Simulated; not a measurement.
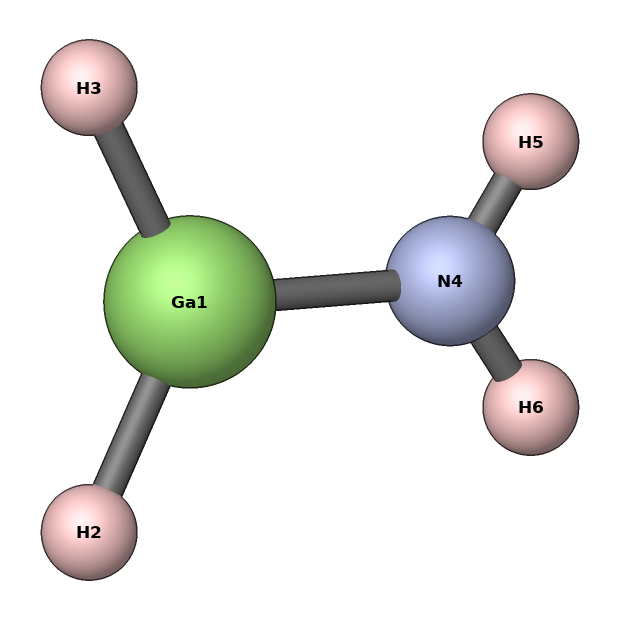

The questions are on Mulliken charges. The geometry was computed by an optimisation with PBE0-D4/def2-TZVP. Method: RKS PBE0-D4/def2-TZVP.

Q: Which atom carries the highest charge (most positive or least negative)?

A: Ga1 (0.32 e).

Q: And the lowest?

A: N4 (−0.64 e).

List the Mulliken charges.

```
atom  value (e)
 Ga1       0.32
  H2      −0.08
  H3      −0.08
  N4      −0.64
  H5       0.24
  H6       0.24
```

Mulliken values depend strongly on the basis set and can even reverse the polarity of a bond.

Cost: the PBE0-D4/def2-TZVP relaxation behind this (6 atoms in its input) took 7.5 s of wall time on 4 threads of AMD EPYC. The host was shared, and the program was a development build.
